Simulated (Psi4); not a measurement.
Energy and gradient calculation, with input and output: GeNH₂F

The run: energy and gradient calculation of GeNH₂F, SMILES [NH2][Ge][F]. Method and program: HF/cc-pVDZ, RHF (Psi4 1.11).

A bond length was changed on purpose from its optimised value.

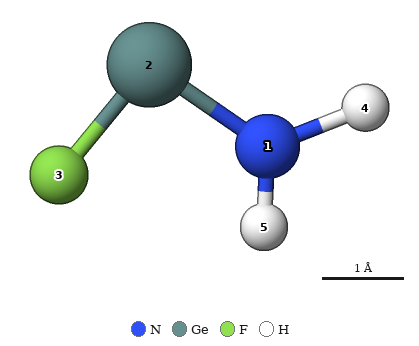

*The structure as given in the input (ball-and-stick view, seen on its broad side; atoms are numbered from 1 in the order of the input). Sticks mark near contacts.*

### Input (fgeh2n.py)
```python
import psi4

psi4.set_memory('1600 MB')
psi4.set_num_threads(1)
psi4.set_output_file('fgeh2n.out', False)

mol = psi4.geometry("""
0 1
N     -0.44789722     0.31393642    -0.42882988
Ge     1.27515506    -0.91967679     2.25817170
F      3.47517422    -2.61797366     0.40302756
H     -2.41903841     1.80015311    -0.24679823
H      0.03058144    -0.08725243    -2.23162860
units bohr
symmetry c1
""")

psi4.set_options(dict(reference='rhf', puream=True, e_convergence=1e-09, d_convergence=1e-08, scf_type='pk'))

E, wfn = psi4.gradient("scf/cc-pVDZ", return_wfn=True)
psi4.oeprop(wfn, "LOWDIN_CHARGES", "QUADRUPOLE", "MAYER_INDICES")
print('gradient / Eh bohr^-1')
print(E.np.round(6))
print(f'energy = {wfn.energy():.10f} Eh')
for k, v in sorted(psi4.core.scalar_variables().items()):
    print(f'{k:45s} {v:18.10f}')
```

Run on 1 thread of Intel Xeon @ 2.90GHz (Ice Lake), 64 GiB of memory available, shared host.

Run as:
```bash
python fgeh2n.py
```

### Log
```
Psi4 1.11 release

gradient() will perform analytic gradient computation.

   => Loading Basis Set <=

    Name: CC-PVDZ
    Role: ORBITAL
    Keyword: BASIS

         ---------------------------------------------------------
                                   SCF
                              RHF Reference
                        1 Threads,   1525 MiB Core
         ---------------------------------------------------------

  ==> Geometry <==

    Molecular point group: c1
    Full point group: C1

    Geometry (in Bohr), charge = 0, multiplicity = 1:

       Center              X                  Y                   Z               Mass
    ------------   -----------------  -----------------  -----------------  -----------------
         N           -1.839553168060     1.338355988865    -1.953370165326    14.003074004430
         GE          -0.116500888060     0.104742778865     0.733631414674    73.921177761000
         F            2.083518271940    -1.593554091135    -1.121512725326    18.998403162730
         H           -3.810694358060     2.824572678865    -1.771338515326     1.007825032230
         H           -1.361074508060     0.937167138865    -3.756168885326     1.007825032230

  Running in c1 symmetry.

  Rotational constants: A =      0.45292  B =      0.25947  C =      0.16497 [cm^-1]
  Rotational constants: A =  13578.15451  B =   7778.83142  C =   4945.55626 [MHz]
  Nuclear repulsion =  186.988865503452928

  Charge       = 0
  Multiplicity = 1
  Electrons    = 50
  Nalpha       = 25
  Nbeta        = 25

  ==> Algorithm <==

  SCF Algorithm Type is PK.
  DIIS enabled.
  MOM disabled.
  Fractional occupation disabled.
  Guess Type is SAD.
  Energy threshold   = 1.00e-09
  Density threshold  = 1.00e-08
  Integral threshold = 1.00e-12

  ==> Primary Basis <==

  Basis Set: CC-PVDZ
    Blend: CC-PVDZ
    Number of shells: 29
    Number of basis functions: 65
    Number of Cartesian functions: 69
    Spherical Harmonics?: true
    Max angular momentum: 2

  ==> Integral Setup <==

  Using in-core PK algorithm.
   Calculation information:
      Number of atoms:                   5
      Number of AO shells:              29
      Number of primitives:            144
      Number of atomic orbitals:        69
      Number of basis functions:        65

      Integral cutoff                 1.00e-12
      Number of threads:                 1

  Performing in-core PK
  Using 4603170 doubles for integral storage.
  We computed 93274 shell quartets total.
  Whereas there are 94830 unique shell quartets.

  ==> DiskJK: Disk-Based J/K Matrices <==

    J tasked:                  Yes
    K tasked:                  Yes
    wK tasked:                  No
    Memory [MiB]:             1144
    Schwarz Cutoff:          1E-12

  Minimum eigenvalue in the overlap matrix is 2.3868493224E-02.
  Reciprocal condition number of the overlap matrix is 5.9190247937E-03.
    Using symmetric orthogonalization.

  ==> Pre-Iterations <==

  SCF Guess: Superposition of Atomic Densities via on-the-fly atomic UHF (no occupation information).

   -------------------------
    Irrep   Nso     Nmo
   -------------------------
     A         65      65
   -------------------------
    Total      65      65
   -------------------------

  ==> Iterations <==

                        Total Energy        Delta E     RMS |[F,P]|

   @RHF iter SAD: -2225.19910894174382   -2.22520e+03   0.00000e+00
   @RHF iter   1: -2229.89693633813386   -4.69783e+00   1.53055e-02 ADIIS/DIIS
   @RHF iter   2: -2230.35567245465154   -4.58736e-01   4.74612e-03 ADIIS/DIIS
   @RHF iter   3: -2230.39057444548644   -3.49020e-02   1.19166e-03 ADIIS/DIIS
   @RHF iter   4: -2230.39375656160246   -3.18212e-03   4.37380e-04 ADIIS/DIIS
   @RHF iter   5: -2230.39438143912321   -6.24878e-04   9.49909e-05 DIIS
   @RHF iter   6: -2230.39446201998499   -8.05809e-05   4.08761e-05 DIIS
   @RHF iter   7: -2230.39447386564825   -1.18457e-05   1.91142e-05 DIIS
   @RHF iter   8: -2230.39447573006737   -1.86442e-06   3.59522e-06 DIIS
   @RHF iter   9: -2230.39447582388084   -9.38135e-08   7.74074e-07 DIIS
   @RHF iter  10: -2230.39447582866387   -4.78303e-09   1.69416e-07 DIIS
   @RHF iter  11: -2230.39447582884395   -1.80080e-10   2.29777e-08 DIIS
   @RHF iter  12: -2230.39447582884713   -3.18323e-12   4.19151e-09 DIIS
  Energy and wave function converged.

  ==> Post-Iterations <==

    Orbital Energies [Eh]
    ---------------------

    Doubly Occupied:

       1A   -405.313848     2A    -52.213169     3A    -46.301919
       4A    -46.301052     5A    -46.300200     6A    -26.233537
       7A    -15.582612     8A     -7.232034     9A     -5.206385
      10A     -5.204134    11A     -5.200161    12A     -1.682029
      13A     -1.673354    14A     -1.673190    15A     -1.668159
      16A     -1.664638    17A     -1.504782    18A     -1.098316
      19A     -0.703881    20A     -0.624262    21A     -0.602904
      22A     -0.591144    23A     -0.537157    24A     -0.416142
      25A     -0.376304

    Virtual:

      26A      0.063973    27A      0.134697    28A      0.146930
      29A      0.229004    30A      0.257476    31A      0.396084
      32A      0.460765    33A      0.524496    34A      0.535957
      35A      0.582485    36A      0.620993    37A      0.636146
      38A      0.698793    39A      0.739433    40A      0.885249
      41A      0.937045    42A      1.031924    43A      1.122472
      44A      1.252571    45A      1.385025    46A      1.497726
      47A      1.600556    48A      1.633193    49A      1.658037
      50A      1.705281    51A      1.707962    52A      1.823084
      53A      2.113465    54A      2.273373    55A      2.314568
      56A      2.506443    57A      2.524422    58A      2.632191
      59A      2.886687    60A      3.223766    61A      4.041536
      62A      4.045041    63A      4.066819    64A      4.087591
      65A      4.202278

    Final Occupation by Irrep:
              A
    DOCC [    25 ]
    NA   [    25 ]
    NB   [    25 ]

  @RHF Final Energy: -2230.39447582884713

   => Energetics <=

    Nuclear Repulsion Energy =            186.9888655034529279
    One-Electron Energy =               -3482.9560578583959796
    Two-Electron Energy =                1065.5727165260962011
    Total Energy =                      -2230.3944758288471348

Computation Completed

Properties will be evaluated at   0.000000,   0.000000,   0.000000 [a0]

Properties computed using the SCF density matrix

 Multipole Moments:

 ------------------------------------------------------------------------------------
     Multipole            Electronic (a.u.)      Nuclear  (a.u.)        Total (a.u.)
 ------------------------------------------------------------------------------------

 L = 1.  Multiply by 2.5417464519 to convert [e a0] to [Debye]
 Dipole X            :          2.1117513           -3.0250050           -0.9132537
 Dipole Y            :         -1.4519505            2.1400138            0.6880633
 Dipole Z            :          5.8599631           -5.8185078            0.0414552
 Magnitude           :                                                    1.1441949

 ------------------------------------------------------------------------------------

	total time  =          6 seconds =       0.10 minutes

         ------------------------------------------------------------
                                   SCF GRAD
         ------------------------------------------------------------

  ==> Geometry <==

    Molecular point group: c1
    Full point group: C1

    Geometry (in Bohr), charge = 0, multiplicity = 1:

       Center              X                  Y                   Z               Mass
    ------------   -----------------  -----------------  -----------------  -----------------
         N           -1.839553168060     1.338355988865    -1.953370165326    14.003074004430
         GE          -0.116500888060     0.104742778865     0.733631414674    73.921177761000
         F            2.083518271940    -1.593554091135    -1.121512725326    18.998403162730
         H           -3.810694358060     2.824572678865    -1.771338515326     1.007825032230
         H           -1.361074508060     0.937167138865    -3.756168885326     1.007825032230

  Nuclear repulsion =  186.988865503452928

  ==> Basis Set <==

  Basis Set: CC-PVDZ
    Blend: CC-PVDZ
    Number of shells: 29
    Number of basis functions: 65
    Number of Cartesian functions: 69
    Spherical Harmonics?: true
    Max angular momentum: 2

  ==> DirectJKGrad: Integral-Direct SCF Gradients <==

    Gradient:                    1
    J tasked:                  Yes
    K tasked:                  Yes
    wK tasked:                  No
    Integrals threads:           1
    Schwarz Cutoff:          1E-12

  -Total Gradient:
     Atom            X                  Y                   Z
    ------   -----------------  -----------------  -----------------
       1        0.091281988757    -0.068912009396    -0.012042268535
       2        0.003262401354    -0.002424973168     0.000868784469
       3        0.000908346630    -0.000685118665     0.000224065213
       4       -0.101638216411     0.076673367956     0.011326610509
       5        0.006185479676    -0.004651266727    -0.000377191658

	total time  =         17 seconds =       0.28 minutes

Properties will be evaluated at   0.000000,   0.000000,   0.000000 [a0]
OEProp: No title given, name of density matrix used for the following properties is 'SCF density'

 Multipole Moments:

 ------------------------------------------------------------------------------------
     Multipole            Electronic (a.u.)      Nuclear  (a.u.)        Total (a.u.)
 ------------------------------------------------------------------------------------

 L = 1.  Multiply by 2.5417464519 to convert [e a0] to [Debye]
 Dipole X            :          2.1117513           -3.0250050           -0.9132537
 Dipole Y            :         -1.4519505            2.1400138            0.6880633
 Dipole Z            :          5.8599631           -5.8185078            0.0414552
 Magnitude           :                                                    1.1441949

 L = 2.  Multiply by 1.3450342976 to convert [e a0^2] to [Debye ang]
 Quadrupole XX       :       -100.0124650           79.5653604          -20.4471046
 Quadrupole XY       :         59.6729448          -59.5452521            0.1276927
 Quadrupole XZ       :        -11.5187864           13.2505243            1.7317379
 Quadrupole YY       :        -65.0602990           44.6006757          -20.4596233
 Quadrupole YZ       :          6.9672626           -8.2798813           -1.3126187
 Quadrupole ZZ       :        -93.2250058           72.4990287          -20.7259771
 Traceless XX        :        -13.9132084           14.0103388            0.0971304
 Traceless YY        :         21.0389576          -20.9543459            0.0846117
 Traceless ZZ        :         -7.1257492            6.9440071           -0.1817421

 ------------------------------------------------------------------------------------
  Lowdin Charges: (a.u.)
   Center  Symbol    Alpha    Beta     Spin     Total
       1     N     3.63033  3.63033  0.00000 -0.26066
       2    GE    15.79106 15.79106  0.00000  0.41789
       3     F     4.66770  4.66770  0.00000 -0.33541
       4     H     0.42922  0.42922  0.00000  0.14156
       5     H     0.48169  0.48169  0.00000  0.03662

  Total alpha = 25.00000, Total beta = 25.00000, Total charge =  0.00000

  Mayer Bond Indices:

  Irrep: 1 Size: 5 x 5

                 1                   2                   3                   4                   5

    1     0.00000000000000     1.11463626100534     0.00546333098000     0.92252466213031     0.95687545100718
    2     1.11463626100534     0.00000000000000     0.75326107541932     0.02593987725245     0.03160748792361
    3     0.00546333098000     0.75326107541932     0.00000000000000     0.00511279682662     0.00812344608335
    4     0.92252466213031     0.02593987725245     0.00511279682662     0.00000000000000     0.00566331413452
    5     0.95687545100718     0.03160748792361     0.00812344608335     0.00566331413452     0.00000000000000

  Atomic Valences:

 #  #
 Irrep: 1
      1:    2.999499705122827
      2:    1.925444701600720
      3:    0.771960649309293
      4:    0.959240650343899
      5:    1.002269699148654
```

### Standard output
```
gradient / Eh bohr^-1
[[ 0.091282 -0.068912 -0.012042]
 [ 0.003262 -0.002425  0.000869]
 [ 0.000908 -0.000685  0.000224]
 [-0.101638  0.076673  0.011327]
 [ 0.006185 -0.004651 -0.000377]]
energy = -2230.3944758288 Eh
CURRENT ENERGY                                  -2230.3944758288
CURRENT REFERENCE ENERGY                        -2230.3944758288
DD SOLVATION ENERGY                                 0.0000000000
HF KINETIC ENERGY                                2229.1915263334
HF POTENTIAL ENERGY                             -4459.5860021622
HF TOTAL ENERGY                                 -2230.3944758288
HF VIRIAL RATIO                                     2.0005396349
NUCLEAR REPULSION ENERGY                          186.9888655035
ONE-ELECTRON ENERGY                             -3482.9560578584
PCM POLARIZATION ENERGY                             0.0000000000
PE ENERGY                                           0.0000000000
SCF ITERATION ENERGY                            -2230.3944758288
SCF ITERATIONS                                     12.0000000000
SCF TOTAL ENERGY                                -2230.3944758288
TWO-ELECTRON ENERGY                              1065.5727165261
```

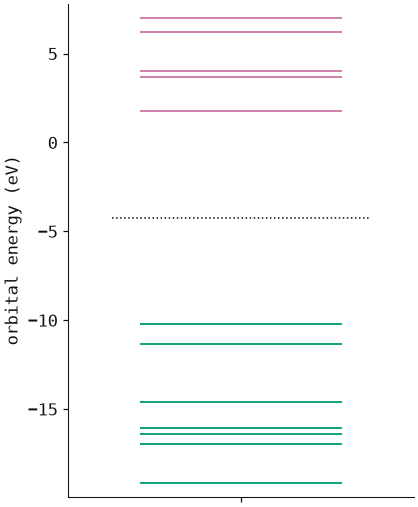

*Orbital energies near the frontier; the dotted line parts filled from empty levels, and levels within 0.02 eV of each other stand side by side.*

Highest filled −10.24 eV, lowest empty 1.74 eV, 11.98 eV apart.

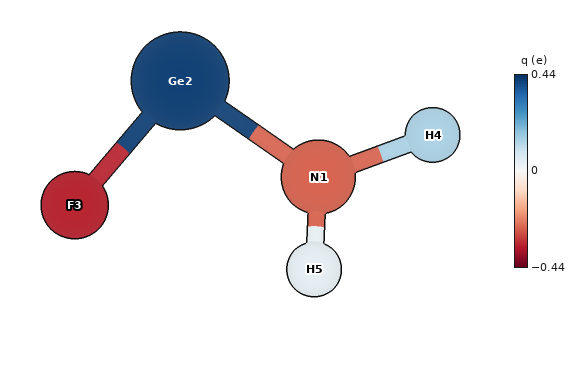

*Löwdin charges, as the colour of each atom (ball-and-stick view, seen at a tilt; atoms are numbered from 1 in the order of the input).*

By element: N −0.26, Ge +0.42, F −0.34 and H +0.04 to +0.14 e.

### Results in brief

```tsv
quantity	value
outcome	converged
total energy	−2230.394476 hartree
basis functions	65
largest force	6.573 eV/Å
HOMO	−10.24 eV
LUMO	1.74 eV
dipole moment	2.91 D
wall time	24 s
peak memory	0.42 GiB
```
